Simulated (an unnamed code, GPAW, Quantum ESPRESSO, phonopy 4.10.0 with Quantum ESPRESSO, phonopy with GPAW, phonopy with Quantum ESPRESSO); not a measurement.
**NaSnCl3 (Pm-3m): frozen phonons in the unit cell**

Aim: the zone-centre modes of NaSnCl3 (Pm-3m) from the forces on displaced atoms, in more than one program.

Program: Quantum ESPRESSO 7.5. Level of theory: DFT LDA, scalar-relativistic, plane waves, JTH PAW pseudopotentials (first level). Results are calculated unless marked as measured.

The structure was built from a prototype and need not be the compound's stable phase.

## 1. Starting point

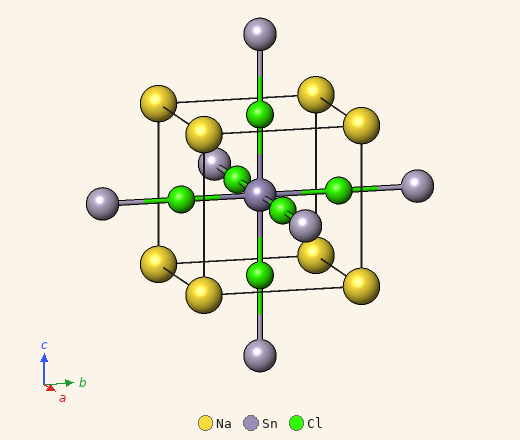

The cell as given, slightly off an axis (sodium yellow, tin purple, chlorine green). Some periodic images of atoms are drawn too.

As a file:

```cif
data_structure
_symmetry_space_group_name_H-M 'Pm-3m'
_symmetry_Int_Tables_number 221
_cell_length_a 5.7036
_cell_length_b 5.7036
_cell_length_c 5.7036
_cell_angle_alpha 90.000
_cell_angle_beta 90.000
_cell_angle_gamma 90.000
_cell_volume 185.54
loop_
_atom_site_label
_atom_site_type_symbol
_atom_site_symmetry_multiplicity
_atom_site_Wyckoff_symbol
_atom_site_fract_x
_atom_site_fract_y
_atom_site_fract_z
_atom_site_occupancy
Na1 Na 1 a 0.00000 0.00000 0.00000 1
Sn1 Sn 1 b 0.50000 0.50000 0.50000 1
Cl1 Cl 3 c 0.50000 0.50000 0.00000 1
```

## 2. A probe with smearing

A cheap run with smearing and empty bands tells whether the crystal has a gap, which sets the smearing width and the k meshes later on.

This step: DFT LDA, scalar-relativistic, plane waves, PAW; PAW set soft_1 (unnamed code).

input.yaml

```yaml
crystal:
  lattice:
    - [5.7036, 0.0, 0.0]
    - [0.0, 5.7036, 0.0]
    - [0.0, 0.0, 5.7036]
  atoms:
    - { symbol: Na, position: [0.0, 0.0, 0.0] }
    - { symbol: Sn, position: [0.5, 0.5, 0.5] }
    - { symbol: Cl, position: [0.5, 0.5, 0.0] }
    - { symbol: Cl, position: [0.5, 0.0, 0.5] }
    - { symbol: Cl, position: [0.0, 0.5, 0.5] }
kpoints:
  mp_grid: { grid: [4, 4, 4] }
hamiltonian:
  xc: lda
  pseudopotentials: { kind: paw, paw: { folder: soft_1 }, xc_functional: pbe }
scf:
  occupations: { method: gaussian, width: 0.1 }
output:
  forces: true
  stress: true
  eigenvalues: true
```

On the command line:

```sh
> dft run input.yaml --threads 4 --pin off --max-ram 9216MiB --backend cpu --events-out ev --progress --plain --runs-dir out
```

Numbers of over 12 decimals in the logs are rounded to 6 here.

The log of the run:

```text
Engine: dft, aarch64-unknown-linux-gnu
Pseudopotentials: kind: paw
Pseudopotential: Na, paw, valence charge 9, recommended cutoff 420 eV (normal), soft_1/Na.paw
Pseudopotential: Sn, paw, valence charge 14, recommended cutoff 420 eV (normal), soft_1/Sn.paw
Pseudopotential: Cl, paw, valence charge 7, recommended cutoff 420 eV (normal), soft_1/Cl.paw
Functional definition: SPW92
  exchange = slater_x
  correlation = pw_c
Crystal: 5 atoms, lattice volume = 185.544 Å³
Basis set: ecut = 420 eV, 3695 PW (Γ)
Bands: 27, of which v1, the nominal top of the filled ones, is band 22 counted from 1 (21 counted from 0)
Symmetry: 48 space group operations
Space group: Pm-3m (ITA 221), of the structure as read, at distance tolerance 5.7e-5 Å
k-points: 10 of 64
Non-local potential: Na, projectors of the file, l = 0: 3, l = 1: 2, l = 2: 1
Non-local potential: Sn, projectors of the file, l = 0: 2, l = 1: 2, l = 2: 2, l = 3: 1
[...]
--- Forces (eV/Å), atoms counted from 1 ---
  atom   1  Na    -0.00000000     0.00000000    -0.00000000
  atom   2  Sn     0.00000000     0.00000000    -0.00000000
  atom   3  Cl    -0.00000000    -0.00000000    -0.00000000
  atom   4  Cl    -0.00000000    -0.00000000     0.00000000
  atom   5  Cl     0.00000000     0.00000000     0.00000000
  max |Σ_I F_I| component: 2.03e-29 eV/Å
--- Stress (GPa, compression-positive) ---
       -3.219113       0.000000       0.000000
        0.000000      -3.219113       0.000000
        0.000000       0.000000      -3.219113
  P = ⅓ Tr σ = -3.2191 GPa (-32.191 kbar)
--- Band table (eV; the first three rows and the last of 10) ---
  k-point 0: bands = [... 18 lower, -0.7531, -0.7513, -0.7513, -0.7513, 3.2705, 6.9022, 6.9022, 6.9022, ... 1 higher]
  k-point 1: bands = [... 18 lower, -0.7947, -0.7477, -0.7477, -0.6028, 3.6963, 5.5024, 6.5743, 6.6176, ... 1 higher]
  k-point 2: bands = [... 18 lower, -0.8351, -0.7433, -0.7433, 0.1385, 4.0019, 4.4710, 5.5417, 6.4472, ... 1 higher]
  k-point 9: bands = [... 18 lower, -0.3645, -0.3645, -0.3645, 2.0253, 3.1477, 3.1477, 3.1477, 4.2181, ... 1 higher]
[key lines of the parts left out:]
SCF converged after 8 iterations
Free energy (F): -10483.414352 eV
Fermi energy:    2.581646 eV
```

It took 0.91 s on 4 threads of Arm Neoverse V2, shared host; peak memory 0.41 GiB; 3.1 s of CPU time.

Numbers from this step:

- pressure: -3.219 GPa
- gap on the k-mesh: 1.122 eV
- volume per atom: 37.11 Å³

A gap of 1.1 eV opens on this mesh, so the crystal is taken as an insulator; the start stands at -3.2 GPa.

## 3. Relaxing the cell, Quantum ESPRESSO LDA

A level has its own equilibrium cell, which is sought here; levels that aren't relaxed below take the first one's cell. Plane waves with JTH PAW potentials: the basis doesn't move with the atoms and converges with the cutoff.

This step: DFT LDA, scalar-relativistic, plane waves, JTH PAW pseudopotentials (Quantum ESPRESSO 7.5).

relax.py

```python
import os
import numpy as np
from ase.io import read, write
from ase.calculators.espresso import Espresso, EspressoProfile
from ase.constraints import FixSymmetry
from ase.optimize import BFGS
from ase.filters import FrechetCellFilter

def calculator(label):
    return Espresso(profile=EspressoProfile(command='mpirun -n 4 pw.x -nk 4', pseudo_dir=os.path.abspath('pseudo')), directory=label,
                    pseudopotentials={'Na': 'Na.upf', 'Sn': 'Sn.upf', 'Cl': 'Cl.upf'}, kpts=(4, 4, 4),
                    input_data=dict(ecutwfc=68.0, ecutrho=340.0, occupations='smearing', smearing='gaussian', degauss=0.002, conv_thr=1e-10,
                                    mixing_beta=0.7, electron_maxstep=200, tprnfor=True, tstress=True, disk_io='none'))

atoms = read('POSCAR')
atoms.set_constraint(FixSymmetry(atoms, symprec=1e-3))
atoms.calc = calculator('relax')
opt = BFGS(FrechetCellFilter(atoms), trajectory='relax.traj')
if not opt.run(fmax=0.002, steps=80):
    raise RuntimeError('relaxation not converged')
print('cell', atoms.cell.cellpar().round(4), 'volume per atom', round(atoms.get_volume() / len(atoms), 4))
```

POSCAR

```
Na Sn Cl
 1.0000000000000000
     5.7035999999999998    0.0000000000000000    0.0000000000000000
     0.0000000000000000    5.7035999999999998    0.0000000000000000
     0.0000000000000000    0.0000000000000000    5.7035999999999998
 Na  Sn  Cl 
   1   1   3
Direct
  0.0000000000000000  0.0000000000000000  0.0000000000000000
  0.5000000000000000  0.5000000000000000  0.5000000000000000
  0.5000000000000000  0.5000000000000000  0.0000000000000000
  0.5000000000000000  0.0000000000000000  0.5000000000000000
  0.0000000000000000  0.5000000000000000  0.5000000000000000
```

On the command line:

```sh
> python relax.py
```

The log of the run:

```text
[clock times left out]
Step          Energy          fmax
BFGS:    0   -10468.407252        0.746955
BFGS:    1   -10468.430655        0.722789
BFGS:    2   -10468.709530        0.186552
BFGS:    3   -10468.726730        0.010569
BFGS:    4   -10468.726708        0.000747
cell [ 5.3882  5.3882  5.3882 90.     90.     90.    ] volume per atom 31.2869
```

The steps of the relaxation:

```tsv
step	energy less that of the first step (eV)	volume (Å³)
1	0.0000	185.54
2	-0.0234	184.36
3	-0.3023	163.51
4	-0.3195	156.83
5	-0.3195	156.43
```

```tsv
conventional cell, symmetrised	before	after	change
a (Å)	5.704	5.388	-5.5 %
b (Å)	5.704	5.388	-5.5 %
c (Å)	5.704	5.388	-5.5 %
volume (Å³/atom)	37.11	31.29	-15.7 %
```

The relaxed structure:

```xyz
5
Lattice="5.3882 0.0000 0.0000 0.0000 5.3882 0.0000 0.0000 0.0000 5.3882" Properties=species:S:1:pos:R:3 pbc="T T T"
Na    0.0000    0.0000    0.0000
Sn    2.6941    2.6941    2.6941
Cl    2.6941    2.6941    0.0000
Cl    2.6941    0.0000    2.6941
Cl    0.0000    2.6941    2.6941
```

Worked out from the results:

* volume per atom: 31.29 Å³

The cutoff is raised for this step, since the stress converges more slowly than the forces and a low one would shrink the cell.

## 4. Forces on displaced atoms, Quantum ESPRESSO LDA (own cell)

At the zone centre all cells move alike, so single atoms of the unit cell are moved, by 0.02 Å along the few directions that symmetry leaves unlike.

forces.py

```python
import os
import numpy as np
from ase.io import read, write
from ase.calculators.espresso import Espresso, EspressoProfile
from glob import glob

def calculator(label):
    return Espresso(profile=EspressoProfile(command='mpirun -n 4 pw.x -nk 4', pseudo_dir=os.path.abspath('pseudo')), directory=label,
                    pseudopotentials={'Na': 'Na.upf', 'Sn': 'Sn.upf', 'Cl': 'Cl.upf'}, kpts=(4, 4, 4),
                    input_data=dict(ecutwfc=50.0, ecutrho=250.0, occupations='smearing', smearing='gaussian', degauss=0.002, conv_thr=1e-10,
                                    mixing_beta=0.7, electron_maxstep=200, tprnfor=True, tstress=False, disk_io='none'))

forces = []
for name in sorted(glob('POSCAR-*')):
    atoms = read(name, format='vasp')
    atoms.calc = calculator(name.replace('POSCAR', 'disp'))
    forces.append(atoms.get_forces())
    print(name, 'energy', round(atoms.get_potential_energy(), 6), 'eV  largest force', round(float(abs(forces[-1]).max()), 5), 'eV/A', flush=True)
np.save('forces.npy', np.array(forces))
```

POSCAR

```
Na Sn Cl
 1.0000000000000000
     5.3882035999999989    0.0000000000000000    0.0000000000000000
     0.0000000000000000    5.3882035999999989    0.0000000000000000
     0.0000000000000000    0.0000000000000000    5.3882035999999989
 Na  Sn  Cl 
   1   1   3
Direct
  0.0000000000000000  0.0000000000000000  0.0000000000000000
  0.5000000000000000  0.5000000000000000  0.5000000000000000
  0.5000000000000000  0.5000000000000000  0.0000000000000000
  0.5000000000000000  0.0000000000000000  0.5000000000000000
  0.0000000000000000  0.5000000000000000  0.5000000000000000
```

displace.py

```python
import phonopy
from phonopy.interface.calculator import read_crystal_structure, write_supercells_with_displacements

cell, info = read_crystal_structure('POSCAR', interface_mode='vasp')
ph = phonopy.Phonopy(cell, supercell_matrix=[1, 1, 1], primitive_matrix='P')
ph.generate_displacements(distance=0.02)
write_supercells_with_displacements('vasp', ph.supercell, ph.supercells_with_displacements)
ph.save('phonopy_disp.yaml')
print(len(ph.supercells_with_displacements), 'displaced supercells of', len(ph.supercell), 'atoms')
```

On the command line:

```sh
> python displace.py
> python forces.py
```

The log of the run:

```text
POSCAR-001 energy -10468.652159 eV  largest force 0.01097 eV/A
POSCAR-002 energy -10468.651617 eV  largest force 0.04317 eV/A
POSCAR-003 energy -10468.651957 eV  largest force 0.0182 eV/A
```

The largest force components lie between 0.011 and 0.043 eV/Å. The forces are taken at 50 Ry, well under the cutoff of the relaxation, so they carry a larger basis error.

## 5. From forces to phonons, Quantum ESPRESSO LDA (own cell)

Forces over shifts give the constants, symmetry fills in the rest, and the drift of the forces is removed so that the acoustic modes vanish at Γ.

phonons.py

```python
import numpy as np
import phonopy

ph = phonopy.load('phonopy_disp.yaml', produce_fc=False, is_nac=False)
f = np.load('forces.npy')
ph.forces = f - f.mean(axis=1, keepdims=True)
ph.produce_force_constants()
ph.symmetrize_force_constants()
ph.run_qpoints([[0, 0, 0]])
print('THz', np.round(ph.qpoints.frequencies[0], 3))
ph.set_irreps([0, 0, 0], degeneracy_tolerance=0.05)
ph.show_irreps()
```

On the command line:

```sh
> python phonons.py
```

The log of the run:

```text
THz [-2.986 -2.986 -2.986 -1.663 -1.663 -1.663 -0.     0.     0.     1.721
  1.721  1.721  3.427  3.427  3.427]

-------------------------------
  Irreducible representations
-------------------------------
q-point: [0. 0. 0.]
Point group: m-3m
Point group at q-point: m-3m

Original rotation matrices:

     1         2         3         4         5         6
 --------  --------  --------  --------  --------  --------
  1  0  0  -1  0  0   0 -1  0   0  1  0  -1  0  0   1  0  0
  0  1  0   0 -1  0   1  0  0  -1  0  0   0 -1  0   0  1  0
  0  0  1   0  0 -1   0  0  1   0  0 -1   0  0  1   0  0 -1

     7         8         9        10        11        12
 --------  --------  --------  --------  --------  --------
  0  1  0   0 -1  0   1  0  0  -1  0  0   0 -1  0   0  1  0
 -1  0  0   1  0  0   0 -1  0   0  1  0  -1  0  0   1  0  0
  0  0  1   0  0 -1   0  0 -1   0  0  1   0  0 -1   0  0  1

    13        14        15        16        17        18
 --------  --------  --------  --------  --------  --------
 -1  0  0   1  0  0   0  1  0   0 -1  0   0  0  1   0  0 -1
  0  1  0   0 -1  0   1  0  0  -1  0  0   1  0  0  -1  0  0
  0  0 -1   0  0  1   0  0 -1   0  0  1   0  1  0   0 -1  0

    19        20        21        22        23        24
 --------  --------  --------  --------  --------  --------
  0  0  1   0  0 -1   0  0  1   0  0 -1   0  0  1   0  0 -1
  0 -1  0   0  1  0  -1  0  0   1  0  0   0  1  0   0 -1  0
  1  0  0  -1  0  0   0 -1  0   0  1  0  -1  0  0   1  0  0

    25        26        27        28        29        30
 --------  --------  --------  --------  --------  --------
  0  0 -1   0  0  1   0  0 -1   0  0  1   0  0 -1   0  0  1
  1  0  0  -1  0  0   0 -1  0   0  1  0  -1  0  0   1  0  0
  0 -1  0   0  1  0  -1  0  0   1  0  0   0  1  0   0 -1  0

    31        32        33        34        35        36
 --------  --------  --------  --------  --------  --------
  0  0 -1   0  0  1   0  1  0   0 -1  0   1  0  0  -1  0  0
[...]
37        38        39        40        41        42
 --------  --------  --------  --------  --------  --------
[...]
43        44        45        46        47        48
 --------  --------  --------  --------  --------  --------
[...]
Transformation matrix:

 1.000  0.000  0.000
 0.000  1.000  0.000
 0.000  0.000  1.000

Rotation matrices after transformation matrix:

     E         i        C4        S4       C4^2       sgh
 --------  --------  --------  --------  --------  --------
[...]
C4        S4       C4^2       sgh       C2        sgd
 --------  --------  --------  --------  --------  --------
[...]
C4^2       sgh       C2        sgd       C3        S6
 --------  --------  --------  --------  --------  --------
[...]
C2        sgd       C3        S6        C4        S4
 --------  --------  --------  --------  --------  --------
[...]
C3        S6        C2        sgd       C3        S6
 --------  --------  --------  --------  --------  --------
[...]
C4        S4        C3        S6        C4        S4
 --------  --------  --------  --------  --------  --------
[...]
0  1  0   0 -1  0   0  0  1   0  0 -1   0  0  1   0  0 -1
  1  0  0  -1  0  0   1  0  0  -1  0  0   0 -1  0   0  1  0

    C3        S6        C2        sgd       C3        S6
 --------  --------  --------  --------  --------  --------
  0 -1  0   0  1  0  -1  0  0   1  0  0   0 -1  0   0  1  0
  0  0  1   0  0 -1   0  0  1   0  0 -1   0  0 -1   0  0  1
 -1  0  0   1  0  0   0  1  0   0 -1  0   1  0  0  -1  0  0

    C2        sgd       C3        S6        C4        S4
 --------  --------  --------  --------  --------  --------
 -1  0  0   1  0  0   0  1  0   0 -1  0   1  0  0  -1  0  0
  0  0 -1   0  0  1   0  0 -1   0  0  1   0  0 -1   0  0  1
  0 -1  0   0  1  0  -1  0  0   1  0  0   0  1  0   0 -1  0

Character table:

  1 (  -2.986): T1u
    ( 3,   0.0) ( 3, 180.0) ( 1,   0.0) ( 1, 180.0) ( 1, 180.0) ( 1,   0.0)
    ( 1,   0.0) ( 1, 180.0) ( 1, 180.0) ( 1,   0.0) ( 1, 180.0) ( 1,   0.0)
    ( 1, 180.0) ( 1,   0.0) ( 1, 180.0) ( 1,   0.0) ( 0,   0.0) ( 0,   0.0)
    ( 1, 180.0) ( 1,   0.0) ( 0,   0.0) ( 0,   0.0) ( 1,   0.0) ( 1, 180.0)
    ( 0,   0.0) ( 0,   0.0) ( 1, 180.0) ( 1,   0.0) ( 0,   0.0) ( 0,   0.0)
    ( 1,   0.0) ( 1, 180.0) ( 0,   0.0) ( 0,   0.0) ( 1,   0.0) ( 1, 180.0)
    ( 0,   0.0) ( 0,   0.0) ( 1, 180.0) ( 1,   0.0) ( 0,   0.0) ( 0,   0.0)
    ( 1, 180.0) ( 1,   0.0) ( 0,   0.0) ( 0,   0.0) ( 1,   0.0) ( 1, 180.0)

  4 (  -1.663): T2u
    ( 3,   0.0) ( 3, 180.0) ( 1, 180.0) ( 1,   0.0) ( 1, 180.0) ( 1,   0.0)
    ( 1, 180.0) ( 1,   0.0) ( 1, 180.0) ( 1,   0.0) ( 1,   0.0) ( 1, 180.0)
    ( 1, 180.0) ( 1,   0.0) ( 1,   0.0) ( 1, 180.0) ( 0,   0.0) ( 0,   0.0)
    ( 1,   0.0) ( 1, 180.0) ( 0,   0.0) ( 0,   0.0) ( 1, 180.0) ( 1,   0.0)
    ( 0,   0.0) ( 0,   0.0) ( 1,   0.0) ( 1, 180.0) ( 0,   0.0) ( 0,   0.0)
    ( 1, 180.0) ( 1,   0.0) ( 0,   0.0) ( 0,   0.0) ( 1, 180.0) ( 1,   0.0)
    ( 0,   0.0) ( 0,   0.0) ( 1,   0.0) ( 1, 180.0) ( 0,   0.0) ( 0,   0.0)
    ( 1,   0.0) ( 1, 180.0) ( 0,   0.0) ( 0,   0.0) ( 1, 180.0) ( 1,   0.0)

  7 (  -0.000): T1u
[...]
10 (   1.721): T1u
[...]
13 (   3.427): T1u
    ( 3,   0.0) ( 3, 180.0) ( 1,   0.0) ( 1, 180.0) ( 1, 180.0) ( 1,   0.0)
    ( 1,   0.0) ( 1, 180.0) ( 1, 180.0) ( 1,   0.0) ( 1, 180.0) ( 1,   0.0)
    ( 1, 180.0) ( 1,   0.0) ( 1, 180.0) ( 1,   0.0) ( 0,   0.0) ( 0,   0.0)
    ( 1, 180.0) ( 1,   0.0) ( 0,   0.0) ( 0,   0.0) ( 1,   0.0) ( 1, 180.0)
    ( 0,   0.0) ( 0,   0.0) ( 1, 180.0) ( 1,   0.0) ( 0,   0.0) ( 0,   0.0)
    ( 1,   0.0) ( 1, 180.0) ( 0,   0.0) ( 0,   0.0) ( 1,   0.0) ( 1, 180.0)
    ( 0,   0.0) ( 0,   0.0) ( 1, 180.0) ( 1,   0.0) ( 0,   0.0) ( 0,   0.0)
    ( 1, 180.0) ( 1,   0.0) ( 0,   0.0) ( 0,   0.0) ( 1,   0.0) ( 1, 180.0)
```

Worked out from the results:

- highest optical zone-centre mode (no LO-TO term): 114.3 cm⁻¹
- lowest optical zone-centre mode: -99.62 cm⁻¹

No LO-TO term; unit eigenvectors of the mass-weighted matrix. Modes at Γ, with each element's share of the kinetic energy (negative means imaginary):

```tsv
mode	frequency (cm⁻¹)	symmetry	Na %	Sn %	Cl %
1	-99.6	T1u	72	0	28
2	-99.6	T1u	72	0	28
3	-99.6	T1u	72	0	28
4	-55.5	T2u	0	0	100
5	-55.5	T2u	0	0	100
6	-55.5	T2u	0	0	100
7	0.0	T1u	9	48	43
8	0.0	T1u	9	48	43
9	0.0	T1u	9	48	43
10	57.4	T1u	18	19	63
11	57.4	T1u	18	19	63
12	57.4	T1u	18	19	63
13	114.3	T1u	0	33	67
14	114.3	T1u	0	33	67
15	114.3	T1u	0	33	67
```

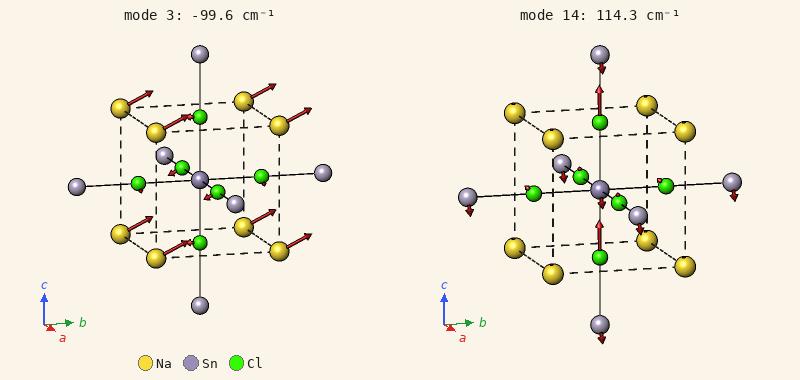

Displacement patterns of modes 3 and 14 at Γ; arrows are exaggerated. Some periodic images of atoms are drawn too.

The lowest optical mode at Γ is imaginary, 100i cm⁻¹.

## 6. Displaced cells, GPAW LDA

Plane waves don't move with the atoms and converge with the cutoff; the PAW setups add fixed atomic parts.

This step: DFT LDA, scalar-relativistic, plane waves, GPAW PAW setups (GPAW 26.7.0).

forces.py

```python
import os
import numpy as np
from ase.io import read, write
from gpaw import GPAW, PW, FermiDirac
from glob import glob
from ase.parallel import parprint, world

def calculator(label):
    return GPAW(mode=PW(650), xc='LDA', kpts={'size': (4, 4, 4), 'gamma': True}, occupations=FermiDirac(0.01),
                convergence={'forces': 1e-4, 'density': 1e-7}, maxiter=200, txt=label + '.txt')

forces = []
for name in sorted(glob('POSCAR-*')):
    atoms = read(name, format='vasp')
    atoms.calc = calculator(name.replace('POSCAR', 'disp'))
    forces.append(atoms.get_forces())
    parprint(name, 'energy', round(atoms.get_potential_energy(), 6), 'eV  largest force', round(float(abs(forces[-1]).max()), 5), 'eV/A', flush=True)
if world.rank == 0:
    np.save('forces.npy', np.array(forces))
```

POSCAR is that of step 4.

displace.py is that of step 4.

On the command line:

```sh
> python displace.py
> mpirun -n 4 gpaw python forces.py
```

The log of the run:

```text
POSCAR-001 energy -18.361448 eV  largest force 0.0111 eV/A
POSCAR-002 energy -18.360921 eV  largest force 0.04183 eV/A
POSCAR-003 energy -18.361244 eV  largest force 0.01675 eV/A
```

Numbers from this step:

| Property | Result |
| --- | --- |
| net force left over, by displaced cell | 0, 2.00e-5, 1.00e-5 eV/Å |

The largest force components lie between 0.011 and 0.042 eV/Å.

(Part 1 of 2 ends here.)

[Host names and launcher messages were left out of these logs when they were recorded.]

[Logs are printed without paths, hosts, clocks, repeated set-up lines and the standing remarks that a program may print on its own settings, such as how far it seeks lower states.]

[Hosts, paths, dates, database ids (printed as entryN), source tags and the programs' standing remarks are cut or masked in the printed files.]
